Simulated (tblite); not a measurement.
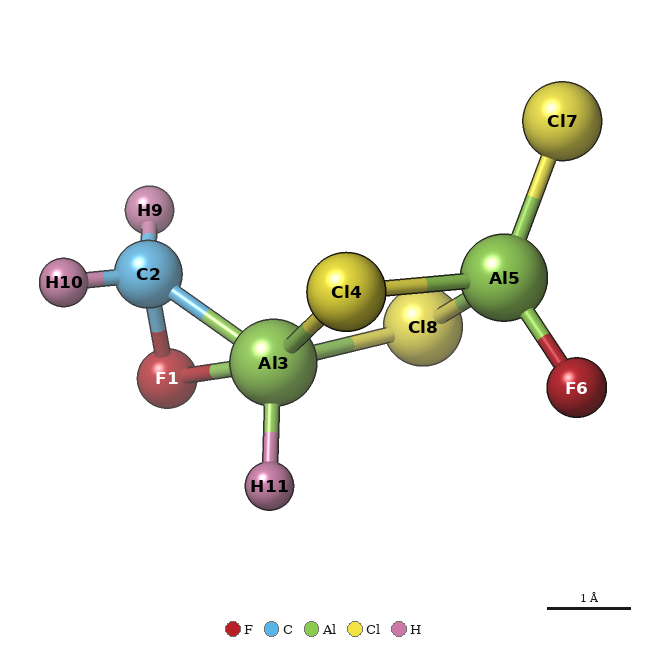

Orthographic view. Distant atoms are faded towards the background colour. The computed structure is the end point of a GFN2-xTB optimisation. A GFN2-xTB frequency run at this geometry shows a minimum.

Give the geometry as a Z-matrix, atoms in numerical order, with these reference atoms: 2 to 1; 3 to 1, 2; 4 to 3, 1, 2; 5 to 4, 3, 1; 6 to 5, 4, 3; 7 to 5, 6, 4; 8 to 3, 1, 2; 9 to 2, 1, 3; 10 to 2, 9, 1; 11 to 3, 1, 2.

```
F  
C    1   1.483
Al   1   1.967   2    68.9
Cl   3   2.204   1   157.3   2    10.1
Al   4   2.192   3    88.4   1  -127.0
F    5   1.651   4   105.8   3   -97.4
Cl   5   2.018   6   125.0   4   133.7
Cl   3   2.177   1    99.8   2  -107.8
H    2   1.092   1   104.0   3   126.7
H    2   1.091   9   108.4   1  -109.8
H    3   1.529   1    93.0   2   141.6
```

Time and hardware: the GFN2-xTB harmonic vibrations run behind this (11 atoms in its input) needed 1 s (wall time) on one thread of Arm Neoverse N1, with a peak memory of 0.18 GiB. The host was shared, so the time is rough.
